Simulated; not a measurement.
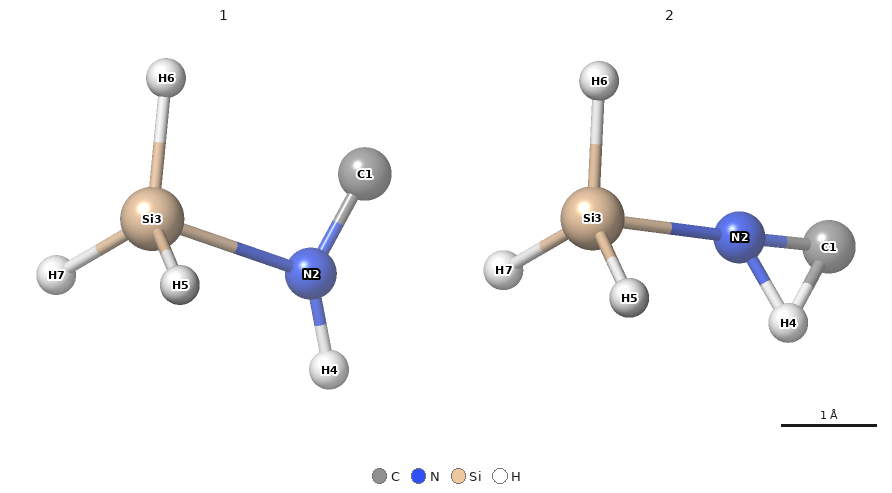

Two geometries of CH$_{4}$NSi (charge +1), drawn at one scale. One is the start of a relaxation, the other its converged end. Style: ball-and-stick. Shown at a tilt.

These are results of RKS PBE-D4/def2-SVP, not measurements. Set-up: no spin polarisation; force threshold 0.02 eV/Å; at most 50 steps.

> Which of the two is the end point?

Structure 1 is the relaxed one. The run was meant to prepare an end point of a later path (hydrogen shift) calculation, from a guessed geometry; whether the relaxed structure still is that end point isn't judged here. C1 moves most after the best rigid fit: 0.85 Å. By element the largest moves are C 0.85 Å, H 0.57 Å, N 0.42 Å, Si 0.06 Å. Near-neighbour distances that change, for instance: C1–H4 1.157 → 2.098 Å, N2–Si3 1.858 → 2.034 Å, C1–N2 1.139 → 1.228 Å, Si3–H5 1.456 → 1.489 Å. Among the angles between lasting bonds that change: C1–N2–Si3 178.6° → 104.9°, C1–N2–H4 64.0° → 135.1°, N2–Si3–H6 97.3° → 101.4°. The energy falls by 1.611 eV in 13 geometry steps. The largest force component goes from 8.8 to 0.0074 eV/Å.

Cost: the PBE-D4/def2-SVP relaxation behind this (7 atoms in its input) needed 25 s of wall time on one thread of Arm Neoverse V1. Launch command: `dft run input.yaml --threads 1 --pin off --max-ram 2048MiB --backend cpu --events-out ev --progress --plain --runs-dir out`. The host was shared, and the program was a development build.
